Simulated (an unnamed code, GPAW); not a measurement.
## 1T-MnO2 bilayer, AA: converging a work function

Aim: the settings at which the work function of 1T-MnO2 bilayer, AA stops moving. Where a layer proves gapped, the work function hangs on where the smearing puts the Fermi level, and the band edges take its place.

Program: GPAW 26.7.0 and the unnamed code. Level of theory: unnamed-code plane waves; layer without images along its normal, relaxation of atoms and in-plane cell, with D3(BJ) dispersion; PAW set soft_1, in the first sound run; inputs show where later runs differ. Results are calculated unless marked as measured.

### 1. The starting structure

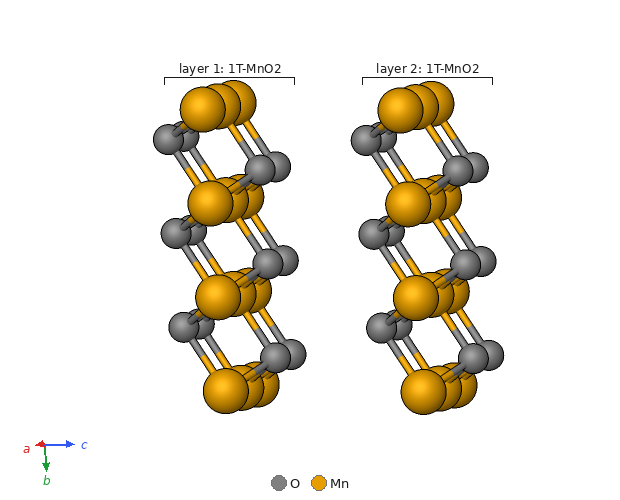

The cell as given, from the side, with the c axis across the page (oxygen grey, manganese orange). 2×3×1 cells are drawn. Some periodic images of atoms are drawn too.

The cell holds 6 atoms: 4 O and 2 Mn. Cell: a = 2.784 Å, b = 2.784 Å, c = 23.181 Å, α = 90.0°, β = 90.0°, γ = 120.0°. Regions: layer 1: 1T-MnO2, 3 atoms (2 O and 1 Mn); layer 2: 1T-MnO2, 3 atoms (2 O and 1 Mn). Vacuum lies along c.

### 2. Relaxing the atoms

Forces are removed first; all later runs use this geometry.

Contents of input.yaml:

```yaml
crystal:
  lattice:
    - [2.783753, 0.0, 0.0]
    - [-1.3918765, 2.4108008159, 0.0]
    - [0.0, 0.0, 23.1814341717]
  atoms:
    - { symbol: O, position: [0.6666666667, 0.3333333333, 0.3451037559] }
    - { symbol: Mn, position: [0.0, 0.0, 0.3912768501], spin: 4.0 }
    - { symbol: O, position: [0.3333333333, 0.6666666667, 0.4374499443] }
    - { symbol: O, position: [0.6666666667, 0.3333333333, 0.5625500557] }
    - { symbol: Mn, position: [0.0, 0.0, 0.6087231499], spin: 4.0 }
    - { symbol: O, position: [0.3333333333, 0.6666666667, 0.6548962441] }
  periodic: [true, true, false]
magnetization:
  spin_polarized: true
kpoints:
  mp_grid: { grid: [12, 12, 1] }
hamiltonian:
  xc: pbe
  dispersion: d3bj
  pseudopotentials: { kind: paw, paw: { folder: soft_1 } }
scf:
  occupations: { method: fermi_dirac, width: 0.05 }
relax:
  f_tol: 0.01
  max_steps: 90
  cell: {}
```

On the command line:

```sh
> dft run input.yaml --threads 4 --pin off --max-ram 8192MiB --backend cpu --events-out ev --progress --plain --runs-dir out
```

Numbers of over 12 decimals in the logs are rounded to 6 here.

Output:

```text
Warning: crystal.periodic: the lattice vector that does not repeat stood 0.000° off the slab's normal, 23.181 Å along it as the deck builds it. The run solves the slab on a vector along the normal, 38.163 Å long, with every atom where it was (on the deck's vector they left 16.00 Å outside them, and the widest stretch free of ions among them is 2.90 Å). A fractional position that the run reports is one of the run's ce [...]
crystal.periodic: the lattice vector that does not repeat stood 0.000° off the slab's normal, 23.181 Å along it as the deck builds it. The run solves the slab on a vector along the normal, 38.163 Å long, with every atom where it was (on the deck's vector they left 16.00 Å outside them, and the widest stretch free of ions among them is 2.90 Å). A fractional position that the run reports is one of the run's cell, which [...]
Engine: dft, aarch64-unknown-linux-gnu
Pseudopotentials: kind: paw
Pseudopotential: O, paw, valence charge 6, recommended cutoff 420 eV (normal), soft_1/O.paw
Pseudopotential: Mn, paw, valence charge 15, recommended cutoff 420 eV (normal), soft_1/Mn.paw
Functional definition: PBE
  parameter kappa = 0.804
  parameter beta = 0.066725
  exchange = pbe_x(kappa = kappa, mu = beta*pi^2/3)
  correlation = pbe_c(beta = beta)
Crystal: 6 atoms, lattice volume = 256.114 Å³
Basis set: ecut = 420 eV, 5059 PW (Γ), exchange–correlation on 40×40×512 points (8 copies of the dense FFT grid, shifted against one another)
Bands: 38, of which v1, the nominal top of the filled ones, is band 27 counted from 1 (26 counted from 0)
Symmetry: 12 space group operations
Space group: P-3m1 (ITA 164), of the structure as read, at distance tolerance 6.4e-5 Å
Magnetic group: BNS 164.85 (UNI 1315), of the structure as read, at distance tolerance 6.4e-5 Å
k-points: 19 of 144
Non-local potential: O, projectors of the file, l = 0: 2, l = 1: 2, l = 2: 1
Non-local potential: Mn, projectors of the file, l = 0: 3, l = 1: 2, l = 2: 3, l = 3: 1
PAW form: soft (Blöchl's): semilocal exchange-correlation on the pseudo side does not see the compensation charge
PAW one-centre angular grid: O, 110 points (default); XC on 64 Gauss nodes
PAW one-centre angular grid: Mn, 590 points (default); XC on 64 Gauss nodes
Initial density: superposition of atomic densities (neutral atoms: chi_scale 0, normalization atom)
Starting moments: Σ|m| = 8 μB on 2 of 6 sites
Initial wavefunctions: pseudopotential atomic-orbital guess
Functional: x = pbe(κ = 0.804, μ = 0.219515), c = pbe(β = 0.066725)
SCF iter   1: F=—  HF=-10073.374799 eV  |F-HF|=—  |Δ(HF+E_count)|=         —  Δρ=6.77e-2 (↑6.77e-2 ↓4.47e-2)  dr2=2.69e1  dr2_m=1.48e0  M=6.000 μB ∫|m|=6.524 μB  β_m=0.30  ethr=3.10e-3  ⟨swp⟩=15.3  Hψ=10691  notcnv=0
Mixer restart at iter 1: flushing history
preconditioner: auto → Resta (q_TF=auto, 2.105 Å⁻¹)  ε∞=2.1  [insulator: Δε(μ)=1.902 eV  Ē_g=13.497 eV  σ=0.050 eV  W_gap=1.00  n_scr=24 (ndim 8)  ℏωp=14.3 eV  f_vac=0.733  D(μ)=0.00/eV (n_scr^D=0)  ε∞_Penn≈2.1  vacuum switching on, ρ_ref=1.3e-2 e/Å³]
spin=Collinear: Resta preconditioning applied to the charge; magnetization (m = ρ↑ − ρ↓) channel mixes plain (no charge-response kernel on spin).
SCF iter   2: F=—  HF=-10066.110708 eV  |F-HF|=—  |Δ(HF+E_count)|=    7.26e0  Δρ=1.76e-2 (↑1.58e-2 ↓1.76e-2)  dr2=6.74e-1  dr2_m=3.03e-1  M=6.000 μB ∫|m|=6.738 μB  β_m=0.30  ethr=3.10e-3  ⟨swp⟩=4.8  Hψ=4334  notcnv=0  defer=110
SCF iter   3: F=—  HF=-10066.641214 eV  |F-HF|=—  |Δ(HF+E_count)|=   5.31e-1  Δρ=1.36e-2 (↑1.15e-2 ↓1.36e-2)  dr2=3.26e-1  dr2_m=2.02e-1  M=6.000 μB ∫|m|=6.579 μB  β_m=0.64  ethr=1.25e-3  ⟨swp⟩=3.6  Hψ=3361  notcnv=0  defer=119
SCF iter   4: F=—  HF=-10067.587869 eV  |F-HF|=—  |Δ(HF+E_count)|=   9.47e-1  Δρ=6.01e-3 (↑3.15e-3 ↓6.01e-3)  dr2=4.59e-2  dr2_m=4.66e-2  M=6.000 μB ∫|m|=6.187 μB  β_m=0.82  ethr=6.04e-4  ⟨swp⟩=3.9  Hψ=3554  notcnv=0  defer=121
SCF iter   5: F=—  HF=-10067.683508 eV  |F-HF|=—  |Δ(HF+E_count)|=         —  Δρ=4.68e-3 (↑4.68e-3 ↓3.43e-3)  dr2=1.97e-1  dr2_m=1.76e-2  M=6.000 μB ∫|m|=6.060 μB  β_m=0.82  ethr=8.50e-5  ⟨swp⟩=4.0  Hψ=4024  notcnv=0  defer=136
SCF iter   6: F=—  HF=-10067.969755 eV  |F-HF|=—  |Δ(HF+E_count)|=   2.86e-1  Δρ=1.35e-2 (↑1.35e-2 ↓1.10e-2)  dr2=3.49e0  dr2_m=5.54e-3  M=6.000 μB ∫|m|=6.070 μB  β_m=0.21  ethr=8.50e-5  ⟨swp⟩=4.1  Hψ=3645  notcnv=0  defer=143  recentre
SCF iter   7: F=—  HF=-10067.672491 eV  |F-HF|=—  |Δ(HF+E_count)|=   2.97e-1  Δρ=3.22e-3 (↑3.22e-3 ↓2.18e-3)  dr2=4.44e-2  dr2_m=1.14e-2  M=6.000 μB ∫|m|=6.057 μB  β_m=0.37  ethr=8.50e-5  ⟨swp⟩=3.8  Hψ=3654  notcnv=0  defer=150
SCF iter   8: F=—  HF=-10067.668052 eV  |F-HF|=—  |Δ(HF+E_count)|=   4.44e-3  Δρ=1.03e-3 (↑1.03e-3 ↓1.00e-3)  dr2=2.30e-3  dr2_m=2.01e-3  M=6.000 μB ∫|m|=6.054 μB  β_m=0.70  ethr=8.22e-5  ⟨swp⟩=2.8  Hψ=2270  notcnv=0  defer=150
SCF iter   9: F=—  HF=-10067.668231 eV  |F-HF|=—  |Δ(HF+E_count)|=   1.79e-4  Δρ=1.50e-4 (↑8.62e-5 ↓1.50e-4)  dr2=3.35e-5  dr2_m=1.48e-5  M=6.000 μB ∫|m|=6.052 μB  β_m=0.84  ethr=4.26e-6  ⟨swp⟩=3.3  Hψ=2882  notcnv=0  defer=150
SCF iter  10: F=—  HF=-10067.668227 eV  |F-HF|=—  |Δ(HF+E_count)|=   3.80e-6  Δρ=6.34e-5 (↑6.34e-5 ↓2.69e-5)  dr2=1.43e-5  dr2_m=1.55e-6  M=6.000 μB ∫|m|=6.052 μB  β_m=0.85  ethr=6.21e-8  ⟨swp⟩=3.8  Hψ=3408  notcnv=0  defer=150
SCF iter  11: F=—  HF=-10067.668224 eV  |F-HF|=—  |Δ(HF+E_count)|=   3.37e-6  Δρ=1.57e-5 (↑1.40e-5 ↓1.57e-5)  dr2=1.55e-6  dr2_m=2.60e-7  M=6.000 μB ∫|m|=6.052 μB  β_m=0.85  ethr=2.65e-8  ⟨swp⟩=3.1  Hψ=2698  notcnv=0  defer=150
SCF iter  12: F=—  HF=-10067.668225 eV  |F-HF|=—  |Δ(HF+E_count)|=   5.18e-7  Δρ=2.47e-5 (↑2.47e-5 ↓2.27e-5)  dr2=5.26e-6  dr2_m=9.99e-8  M=6.000 μB ∫|m|=6.052 μB  β_m=0.85  ethr=2.87e-9  ⟨swp⟩=3.6  Hψ=3147  notcnv=0  defer=150
SCF iter  13: F=—  HF=-10067.668224 eV  |F-HF|=—  |Δ(HF+E_count)|=   5.13e-7  Δρ=7.54e-6 (↑7.54e-6 ↓5.61e-6)  dr2=3.45e-7  dr2_m=3.41e-8  M=6.000 μB ∫|m|=6.052 μB  β_m=0.93  ethr=2.87e-9  ⟨swp⟩=2.6  Hψ=2411  notcnv=0  defer=150
SCF iter  14: F=—  HF=-10067.668224 eV  |F-HF|=—  |Δ(HF+E_count)|=  1.76e-10  Δρ=2.82e-6 (↑2.82e-6 ↓1.97e-6)  dr2=4.04e-8  dr2_m=4.33e-9  M=6.000 μB ∫|m|=6.052 μB  β_m=0.92  ethr=6.40e-10  ⟨swp⟩=2.6  Hψ=2366  notcnv=0  defer=150
SCF iter  15: F=-10067.668224 eV  HF=-10067.668224 eV  |F-HF|=6.84e-8  |Δ(HF+E_count)|=   4.48e-9  Δρ=2.04e-6 (↑2.04e-6 ↓1.50e-6)  dr2=7.07e-8  dr2_m=2.42e-10  M=6.000 μB ∫|m|=6.052 μB  ethr=7.48e-11  ⟨swp⟩=3.4  Hψ=6186  notcnv=0
SCF 1 converged in 15 iterations: F = -10067.668224 eV  dr2 = 7.07e-8
[...]
relax step   6: F+E_penalty+E_count = -10068.04119771 eV  Δ(F+E_penalty+E_count) = -2.316e-2 eV  max|allowed force component| = 2.758e-3 eV/Å  Δτ_max = 0.0000 Å  P = +0.612 N/m  Ω = 270.993 Å³  fix = [c, alpha, beta]  reactions: c +0.000 N/m  stress off target by 6.12e-1 N/m on what of the cell is left free  SCF on the basis re-selected at this cell (its energy is not comparable with the rows above)  (10 SCF iters)
[...]
relax step   7: F+E_penalty+E_count = -10068.04073019 eV  Δ(F+E_penalty+E_count) = +4.675e-4 eV  max|allowed force component| = 2.444e-3 eV/Å  Δτ_max = 0.0033 Å  P = +0.035 N/m  Ω = 271.794 Å³  energy of the carried Pulay correction = -8.911e-4 eV  fix = [c, alpha, beta]  reactions: c +0.000 N/m  (9 SCF iters, dr2 threshold 3.17e-7 eV, accepted)
iter 1 solved again at ethr=4.31e-8 eV; its pass at ethr=3.10e-3 eV (dr2=2.33e-5 eV) is discarded
SCF iter   1: F=—  HF=-10068.041422 eV  |F-HF|=—  |Δ(HF+E_count)|=         —  Δρ=8.07e-6 (↑8.07e-6 ↓7.68e-6)  dr2=1.09e-7  dr2_m=3.57e-9  M=6.000 μB ∫|m|=6.083 μB  β_m=0.65  ethr=4.31e-8  ⟨swp⟩=7.3  Hψ=18100  notcnv=0
preconditioner: auto → Resta (q_TF=auto, 2.084 Å⁻¹)  ε∞=2.4  [insulator: Δε(μ)=0.973 eV  Ē_g=11.785 eV  σ=0.050 eV  W_gap=1.00  n_scr=24 (ndim 8)  ℏωp=13.9 eV  f_vac=0.756  D(μ)=0.00/eV (n_scr^D=0)  ε∞_Penn≈2.4  vacuum switching on, ρ_ref=1.0e-2 e/Å³]
spin=Collinear: Resta preconditioning applied to the charge; magnetization (m = ρ↑ − ρ↓) channel mixes plain (no charge-response kernel on spin).
SCF iter   2: F=—  HF=-10068.041654 eV  |F-HF|=—  |Δ(HF+E_count)|=   2.32e-4  Δρ=3.43e-6 (↑3.43e-6 ↓2.77e-6)  dr2=1.75e-8  dr2_m=1.68e-9  M=6.000 μB ∫|m|=6.083 μB  β_m=0.51  ethr=2.01e-10  ⟨swp⟩=3.9  Hψ=3665  notcnv=0
SCF iter   3: F=—  HF=-10068.041667 eV  |F-HF|=—  |Δ(HF+E_count)|=   1.32e-5  Δρ=1.41e-6 (↑1.41e-6 ↓1.32e-6)  dr2=2.09e-9  dr2_m=1.81e-10  M=6.000 μB ∫|m|=6.083 μB  β_m=0.55  ethr=3.24e-11  ⟨swp⟩=3.2  Hψ=2994  notcnv=0
SCF iter   4: F=—  HF=-10068.041675 eV  |F-HF|=—  |Δ(HF+E_count)|=   7.33e-6  Δρ=7.26e-7 (↑4.87e-7 ↓7.26e-7)  dr2=3.67e-9  dr2_m=1.25e-10  M=6.000 μB ∫|m|=6.083 μB  β_m=0.77  ethr=3.87e-12  ⟨swp⟩=3.6  Hψ=3108  notcnv=0
SCF iter   5: F=—  HF=-10068.041676 eV  |F-HF|=—  |Δ(HF+E_count)|=   8.57e-7  Δρ=8.18e-7 (↑7.44e-7 ↓8.18e-7)  dr2=1.01e-8  dr2_m=8.52e-11  M=6.000 μB ∫|m|=6.083 μB  β_m=0.67  ethr=3.87e-12  ⟨swp⟩=3.4  Hψ=2868  notcnv=0  recentre
SCF iter   6: F=—  HF=-10068.041676 eV  |F-HF|=—  |Δ(HF+E_count)|=   8.00e-8  Δρ=4.57e-7 (↑4.57e-7 ↓2.45e-7)  dr2=1.57e-9  dr2_m=7.43e-11  M=6.000 μB ∫|m|=6.083 μB  β_m=0.61  ethr=3.87e-12  ⟨swp⟩=2.9  Hψ=2910  notcnv=0
SCF iter   7: F=—  HF=-10068.041675 eV  |F-HF|=—  |Δ(HF+E_count)|=   4.24e-7  Δρ=1.72e-7 (↑1.72e-7 ↓4.25e-8)  dr2=6.69e-11  dr2_m=1.99e-11  M=6.000 μB ∫|m|=6.083 μB  β_m=0.80  ethr=2.90e-12  ⟨swp⟩=3.0  Hψ=2547  notcnv=0
SCF iter   8: F=—  HF=-10068.041675 eV  |F-HF|=—  |Δ(HF+E_count)|=   6.85e-9  Δρ=4.32e-8 (↑3.23e-8 ↓4.32e-8)  dr2=1.64e-11  dr2_m=2.48e-13  M=6.000 μB ∫|m|=6.083 μB  β_m=0.77  ethr=1.00e-12  ⟨swp⟩=3.1  Hψ=2729  notcnv=0
iter 9 met the thresholds in force, and the SCF goes on: an eigenvalue changes by 0.07 meV, over its tolerance of 0.05 meV (output.eigenvalues, Limitations)
SCF iter   9: F=-10068.041675 eV  HF=-10068.041675 eV  |F-HF|=1.47e-10  |Δ(HF+E_count)|=  1.06e-10  Δρ=4.27e-8 (↑3.02e-8 ↓4.27e-8)  dr2=1.32e-11  dr2_m=1.22e-13  M=6.000 μB ∫|m|=6.083 μB  β_m=0.82  ethr=1.00e-12  ⟨swp⟩=7.9  Hψ=8451  notcnv=0
SCF iter  10: F=-10068.041675 eV  HF=-10068.041675 eV  |F-HF|=4.73e-11  |Δ(HF+E_count)|=  9.46e-11  Δρ=2.84e-9 (↑2.84e-9 ↓2.37e-9)  dr2=7.54e-14  dr2_m=1.30e-15  M=6.000 μB ∫|m|=6.083 μB  ethr=1.00e-12  ⟨swp⟩=7.3  Hψ=7863  notcnv=0
SCF 8 converged in 10 iterations: F = -10068.041675 eV  dr2 = 7.54e-14
relax step   8: F+E_penalty+E_count = -10068.04167530 eV  Δ(F+E_penalty+E_count) = -9.451e-4 eV  max|allowed force component| = 2.475e-3 eV/Å  Δτ_max = 0.0000 Å  P = +0.043 N/m  Ω = 271.794 Å³  fix = [c, alpha, beta]  reactions: c +0.000 N/m  stress off target by 4.30e-2 N/m on what of the cell is left free  SCF on the basis re-selected at this cell (its energy is not comparable with the rows above)  (10 SCF iters)
basis re-selected at this cell: Δ(F+E_penalty+E_count) = -9.451e-4 eV, ΔP = +0.008 N/m vs the last step (what re-selecting the basis moved, of the pressure what is left beyond the Pulay correction that the steps carried, after the strain that the cell walked since its last selection, with what the two solves' SCF thresholds leave and, on support functions, any second-order correction that the steps lacked; it is no m [...]
an SCF from antiferromagnetic starting moments (0.00, -4.00, 0.00, 0.00, 4.00, 0.00 Bohr magnetons, atom by atom) was not made, so that it is not known whether that order lies lower: the deck asks for what bars it, or types moments that do (magnetization.spin_polarized, in the input reference, names some of the keys), or the run goes by scf.lower_state_search: light, the default, which as a rule tries one only behind [...]
SCF converged after 10 iterations
an eigenvalue changed by more than its tolerance at an iteration that met the thresholds in force, so the SCF went on 1 time: the last check found none over its tolerance
Magnetization: 6.0000 μB (30.0000 up, 24.0000 down)
Absolute magnetization: 6.0849 μB (∫|ρ↑−ρ↓|, with the PAW one-centre terms)
Spin contamination: 0.0705 ħ² per cell (⟨S²⟩ above its minimum at these occupations)
Per-site moments (μB) at R_I (Å): [(0.045843, 0.789267), (2.507167, 0.788853), (0.045946, 0.788853), (0.045946, 0.788853), (2.507167, 0.788853), (0.045843, 0.789267)]
Free energy (F): -10068.041675 eV
Harris-Foulkes:  -10068.041675 eV  (|F-HF|=4.73e-11)
Internal energy: -10068.041671 eV  (E = F + TS)
E sigma→0 (E₀):  -10068.041673 eV
Entropy (-TS):   -0.000004 eV (-0.001 meV/atom)
Fermi energy:    -7.086832 eV
--- Per-component energies (eV) ---
  E_band       = -1555.130705
  E_kinetic    = 1302.511877
  E_local      = -256535.203851  (includes V_loc(G=0)·N_el)
  E_nonlocal   = 1104.695116
  E_hartree    = 127030.542836
  E_xc         = -504.060250
  E_vxc        = -643.602166  (∫ρ·V_xc dr)
  E_paw        = -3289.843648  (= ΣΔE_a)
  E_vpaw       = -844.620553  (= ΣTr[D̂ρ^β])
  E_aug_tail   = 0.003226  (compensation charges beyond the density's cutoff)
  E_ewald      = 120823.965455
  E_disp       = -0.652432  (pairwise vdW)
  E_smearing   = -0.000004  (= −TS)
  E_closure    = -0.000000  (closes the sum)
  Σ components = -10068.041675   (vs F -10068.041675, Δ=0.00e0)
--- Forces (eV/Å), atoms counted from 1 ---
  atom   1  O      0.00000000     0.00000000     0.00247504
  atom   2  Mn     0.00000000    -0.00000000     0.00021656
  atom   3  O      0.00000000    -0.00000000    -0.00245211
  atom   4  O      0.00000000     0.00000000     0.00245211
  atom   5  Mn     0.00000000     0.00000000    -0.00021656
  atom   6  O      0.00000000    -0.00000000    -0.00247504
  max |Σ_I F_I| component: 5.57e-17 eV/Å
--- 2D stress c σ (N/m, compression-positive) ---
        0.042969       0.000000      -0.000000
       -0.000000       0.042969       0.000000
       -0.000000       0.000000       0.000000
  P = ½ c Tr σ = 0.0430 N/m
--- Relaxed structure (6 steps of the walk, 6 accepted, 2 SCFs on fresh bases) ---
  F+E_penalty+E_count = -10068.04167530 eV   max|allowed force component| = 2.475e-3 eV/Å   (the final SCF, on the basis selected at the relaxed cell)
  cell:  # Å, volume = 271.7941 Å³
    - [2.867703, 0.0, 0]
    - [-1.433852, 2.483504, 0]
    - [0, 0, 38.162868]
  atoms:
    - { symbol: O, position: [0.666667, 0.333333, 0.217693] }
    - { symbol: Mn, position: [0, 0, 0.242823] }
    - { symbol: O, position: [0.333333, 0.666667, 0.267901] }
    - { symbol: O, position: [0.666667, 0.333333, 0.339534] }
    - { symbol: Mn, position: [0, 0, 0.364612] }
    - { symbol: O, position: [0.333333, 0.666667, 0.389742] }
```

It took 52 s on 4 threads of Arm Neoverse V2, shared host; peak memory 0.83 GiB.

Step by step:

| step | energy less that of the first step (eV) | largest force component (eV/Å) | volume (Å³) |
| --- | --- | --- | --- |
| 1 | 0.0000 | 1.4355 | 256.11 |
| 2 | -0.3283 | 0.4229 | 270.50 |
| 3 | -0.3475 | 0.0990 | 271.79 |
| 4 | -0.3495 | 0.0200 | 271.09 |
| 5 | -0.3498 | 0.0023 | 270.99 |
| 6* | -0.3730 | 0.0028 | 270.99 |
| 7 | -0.3725 | 0.0024 | 271.79 |
| 8* | -0.3735 | 0.0025 | 271.79 |

Relaxation steps marked * repeat the geometry before them on a plane-wave basis chosen anew for their cell, so energy and pressure can jump there.

The run keeps the 12 symmetry operations that it works with, so distortions that break them were not tested.

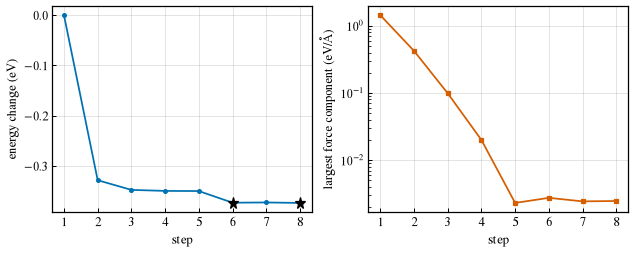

Energy and largest force along the relaxation. Stars mark steps on a basis chosen anew.

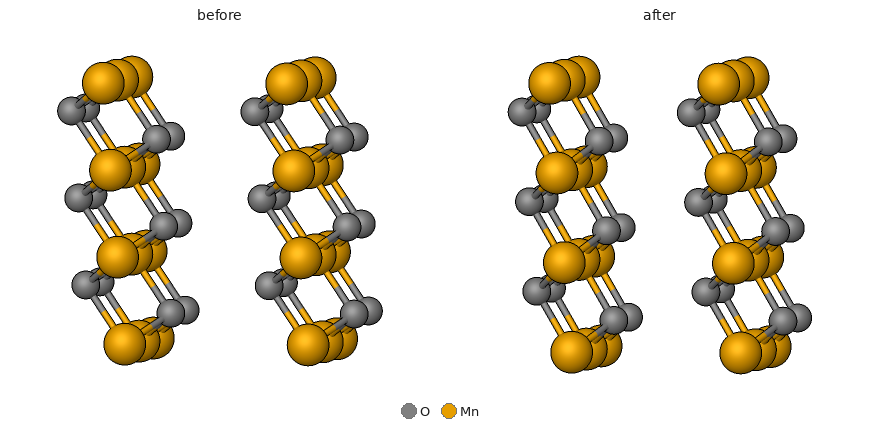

Before and after, at one scale.

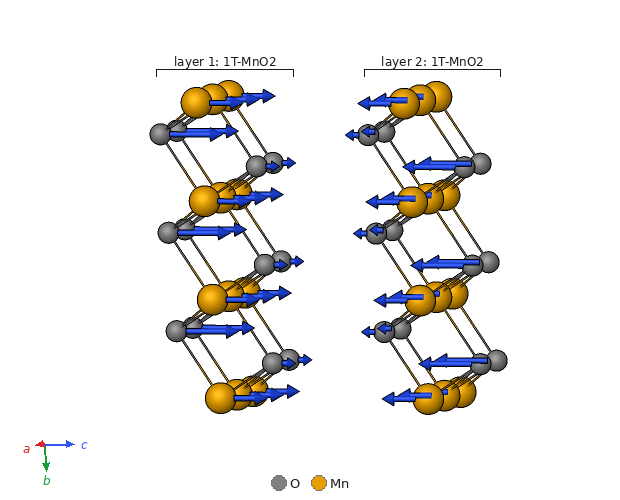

Displacements in the relaxation, exaggerated, measured against the changing cell; the longest in the cell stands for 0.31 Å. 2×3×1 cells are drawn. Some periodic images of atoms are drawn too.

| cell as run | before | after | change |
| --- | --- | --- | --- |
| a (Å) | 2.784 | 2.868 | +3.0 % |
| b (Å) | 2.784 | 2.868 | +3.0 % |

The atoms that moved most (Å, along periodic axes as changes of fractional coordinates times the final cell, across vacuum about the mean position):

| atom | dx | dy | dz | length |
| --- | --- | --- | --- | --- |
| O1 | 0.000 | 0.000 | 0.308 | 0.308 |
| O6 | 0.000 | 0.000 | -0.308 | 0.308 |
| Mn2 | 0.000 | 0.000 | 0.196 | 0.196 |
| Mn5 | 0.000 | 0.000 | -0.196 | 0.196 |
| O4 | 0.000 | 0.000 | -0.083 | 0.083 |
| O3 | 0.000 | 0.000 | 0.083 | 0.083 |

Final coordinates:

```xyz
6
Lattice="2.8677 0.0000 0.0000 -1.4339 2.4835 0.0000 0.0000 0.0000 38.1629" Properties=species:S:1:pos:R:3
O     1.4339    0.8278    8.3078
Mn    0.0000    0.0000    9.2668
O     0.0000    1.6557   10.2239
O     1.4339    0.8278   12.9576
Mn    0.0000    0.0000   13.9146
O     0.0000    1.6557   14.8737
```

This step gave:

```
free energy            : -10068.0417 eV
gap by band count      : 0.9727 eV
magnetization          : 6.000 μB
absolute magnetization : 6.085 μB
site moments           : 0.04584, 2.507, 0.04595, 0.04595, 2.507, 0.04584 μB
symmetry operations    : 12
```

Site moment by atom:

| atom | site moment (μB) |
| --- | --- |
| O1 | 0.05 |
| Mn2 | 2.51 |
| O3 | 0.05 |
| O4 | 0.05 |
| Mn5 | 2.51 |
| O6 | 0.05 |

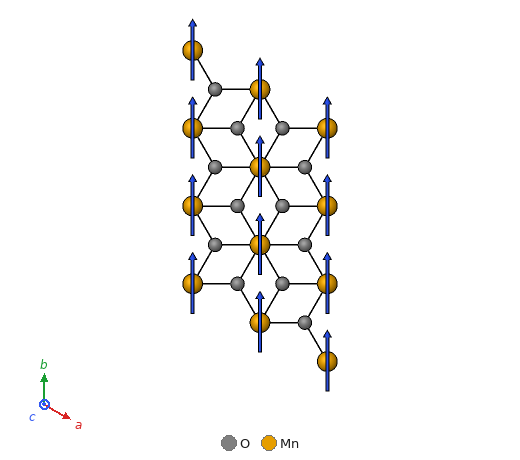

Site moment as arrows, the longest 2.51 μB. Up and down stand for the sign. Arrows give size and sign along the axis of quantisation, drawn up and down the page. 2×3×1 cells are drawn. Some periodic images of atoms are drawn too.

The relaxation lowered the energy of the cell by 0.373 eV.

(Part 1 of 3 ends here.)

[Logs are printed without paths, hosts, clocks, repeated set-up lines and the standing remarks that a program may print on its own settings, such as how far it seeks lower states.]

[Hosts, paths, dates, database ids (printed as entryN), source tags and the programs' standing remarks are cut or masked in the printed files.]
